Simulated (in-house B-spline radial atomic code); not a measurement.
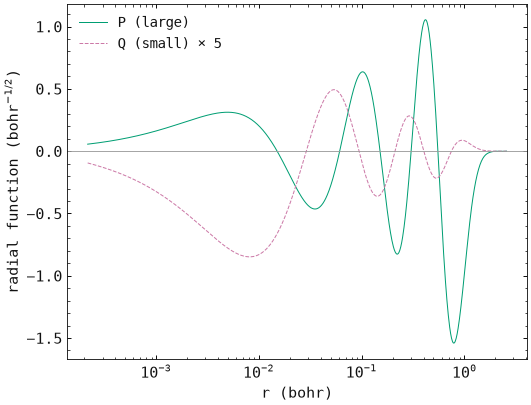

System: the neptunium ion Np⁵⁷⁺, configuration [Ar] 3d10 4s2 4p5 6s1 (open shells shared over both j by 2j + 1). Theory: Dirac-Hartree-Fock, average of configuration, Fermi nucleus, basis-set limit (computed with an in-house B-spline radial code).

The plot shows the large and small radial components of one occupied spinor.

Q: Which spinor (n, l, j) is it?

Answer: It is 6s1/2. The spinor has κ = −1: the large component has l = 0 and 5 radial nodes (r = 0.0150, 0.0610, 0.151, 0.303 and 0.552 bohr), the small one has l = 1. The small component carries 0.17 % of the norm; ⟨r⟩ = 0.736 bohr and the eigenvalue is −1614 eV. The nodes of P give n − l − 1 and its extent picks the shell; Q has as many nodes as P for κ < 0 and one more for κ > 0.

The calculation behind this took 0.34 s on one thread (processor not recorded).
